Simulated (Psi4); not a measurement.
**M06-2X/6-31G(d) (spherical functions, sweep point 3) run of C2H2 (acetylene)**

Aim: the vertical electron affinity of C2H2 (acetylene) at M06-2X/6-31G* (spherical functions, sweep point 3), from 2 runs. 

Program for the calculation: Psi4 1.11.

## 1. The system as given

C2H2 has 4 atoms, charge 0, and is taken as a singlet. As SMILES, `C#C`. The coordinates come from a PBE0-D4/def2-TZVP relaxation.

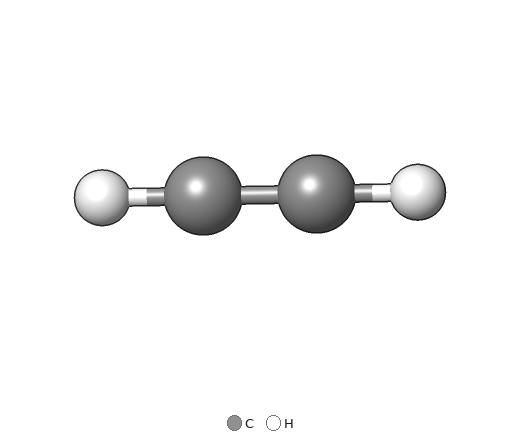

The structure, seen from a chosen angle (carbon grey, hydrogen white).

## 2. The energy at M06-2X/6-31G(d) (spherical functions, sweep point 3)

calc.in reads:

```
memory 1600 MB

molecule {
  C      0.155500    -0.542100     0.200400
  C     -0.155500     0.542100    -0.200400
  H      0.432200    -1.506500     0.556900
  H     -0.432200     1.506500    -0.556900
  symmetry c1
}

set basis 6-31G*
set puream true
set scf_type pk
set dft_radial_points 99
set dft_spherical_points 590

energy('m06-2x')
print_variables()
```

Launch:

```console
$ psi4 -n 1 calc.in calc.out
```

calc.out:

```text
[...]
  Running in c1 symmetry.
[...]
  Nuclear repulsion =   24.845404811350292
[...]
  Multiplicity = 1
[...]
  Nalpha       = 7
  Nbeta        = 7
[...]
    Number of basis functions: 32
[...]
   @RKS iter   1:   -77.20491854458562   -5.35676e-01   1.17829e-02 ADIIS/DIIS
[...]
   @RKS iter   5:   -77.28641213704641   -1.73214e-08   9.56724e-07 DIIS
[...]
    Orbital Energies [Eh]
    ---------------------
    Doubly Occupied:
       1A    -10.543674     2A    -10.540965     3A     -0.837731
       4A     -0.638658     5A     -0.554923     6A     -0.343832
       7A     -0.343832
[...]
  @RKS Final Energy:   -77.28641213704641
   => Energetics <=
    Nuclear Repulsion Energy =             24.8454048113502921
    One-Electron Energy =                -152.0960852799964584
    Two-Electron Energy =                  55.5020140975060770
    DFT Exchange-Correlation Energy =      -5.5377457659063172
    Empirical Dispersion Energy =           0.0000000000000000
    VV10 Nonlocal Energy =                  0.0000000000000000
    Total Energy =                        -77.2864121370464119
[...]
 Multipole Moments:
 ------------------------------------------------------------------------------------
     Multipole            Electronic (a.u.)      Nuclear  (a.u.)        Total (a.u.)
 ------------------------------------------------------------------------------------
 L = 1.  Multiply by 2.5417464519 to convert [e a0] to [Debye]
 Dipole X            :         -0.0000000            0.0000000           -0.0000000
 Dipole Y            :          0.0000000            0.0000000            0.0000000
 Dipole Z            :         -0.0000000            0.0000000           -0.0000000
 Magnitude           :                                                    0.0000000
[...]
```

It took 3.6 s on 1 thread of Intel Xeon 6975P-C (Granite Rapids), shared host; peak memory 0.73 GiB.

## 3. The doublet anion at the same level

input.in reads:

```
memory 1.6 GB

molecule {
  -1 2
  C      0.155500    -0.542100     0.200400
  C     -0.155500     0.542100    -0.200400
  H      0.432200    -1.506500     0.556900
  H     -0.432200     1.506500    -0.556900
  symmetry c1
}

set {
  basis                6-31G*
  reference            uks
  puream               true
  scf_type             pk
  dft_radial_points    99
  dft_spherical_points 590
  maxiter              150
}

E, wfn = energy('m06-2x', return_wfn=True)
```

Launch:

```console
$ psi4 input.in input.out -n 1
```

input.out:

```text
[...]
  Running in c1 symmetry.
[...]
  Nuclear repulsion =   24.845404811350292
[...]
  Multiplicity = 2
[...]
  Nalpha       = 8
  Nbeta        = 7
[...]
    Number of basis functions: 32
[...]
   @UKS iter   1:   -76.86713463861531   -1.97892e-01   2.00904e-02 DIIS/ADIIS
[...]
   @UKS iter   7:   -77.11766567163221   -6.51292e-09   5.82495e-07 DIIS
[...]
   @S^2 Observed:                7.518018899E-01
[...]
    Orbital Energies [Eh]
    ---------------------
    Alpha Occupied:
       1A    -10.200923     2A    -10.198437     3A     -0.517018
       4A     -0.337228     5A     -0.244864     6A     -0.047499
       7A     -0.036236     8A      0.232215
    Alpha Virtual:
       9A      0.390383    10A      0.396271    11A      0.445356
      12A      0.756047    13A      0.806847    14A      0.869474
      15A      0.870139    16A      0.986920    17A      1.004122
      18A      1.061206    19A      1.151190    20A      1.375768
      21A      1.621075    22A      1.814492    23A      1.876016
      24A      1.884214    25A      1.901060    26A      1.918666
[...]
  @UKS Final Energy:   -77.11766567163221
   => Energetics <=
    Nuclear Repulsion Energy =             24.8454048113502921
    One-Electron Energy =                -156.4172943622725143
    Two-Electron Energy =                  60.1467492194952484
    DFT Exchange-Correlation Energy =      -5.6925253402052443
    Empirical Dispersion Energy =           0.0000000000000000
    VV10 Nonlocal Energy =                  0.0000000000000000
    Total Energy =                        -77.1176656716322100
[...]
 Multipole Moments:
 ------------------------------------------------------------------------------------
     Multipole            Electronic (a.u.)      Nuclear  (a.u.)        Total (a.u.)
 ------------------------------------------------------------------------------------
 L = 1.  Multiply by 2.5417464519 to convert [e a0] to [Debye]
 Dipole X            :         -0.0000000            0.0000000           -0.0000000
 Dipole Y            :         -0.0000000            0.0000000           -0.0000000
 Dipole Z            :          0.0000000            0.0000000            0.0000000
 Magnitude           :                                                    0.0000000
[...]
```

Wall time 5.4 s (1 thread of Intel Xeon 6975P-C (Granite Rapids), shared host); peak memory 0.73 GiB.

## 4. Outcome

Level: M06-2X/6-31G* (spherical functions, sweep point 3).

```
                                         quantity         value
                       singlet C2H2: total energy  -77.28641 Eh
                      singlet C2H2: dipole moment        0.00 D
                        singlet C2H2: HOMO energy      -9.36 eV
                        singlet C2H2: LUMO energy       2.77 eV
                      singlet C2H2: HOMO–LUMO gap      12.13 eV
                      doublet anion: total energy  -77.11767 Eh
doublet anion: HOMO energy (highest over α and β)       6.32 eV
 doublet anion: LUMO energy (lowest over α and β)      10.62 eV
                              doublet anion: ⟨S²⟩         0.752
vertical electron affinity (to the doublet anion)     -4.592 eV
```

The anion lies 4.59 eV (443 kJ/mol) above the neutral: the electron isn't bound at this level, and such a value depends on the basis. Without diffuse functions anions come out too high. The HOMO (doublet anion) lies at positive energy, 6.32 eV; only total energies tell whether the electron is bound.
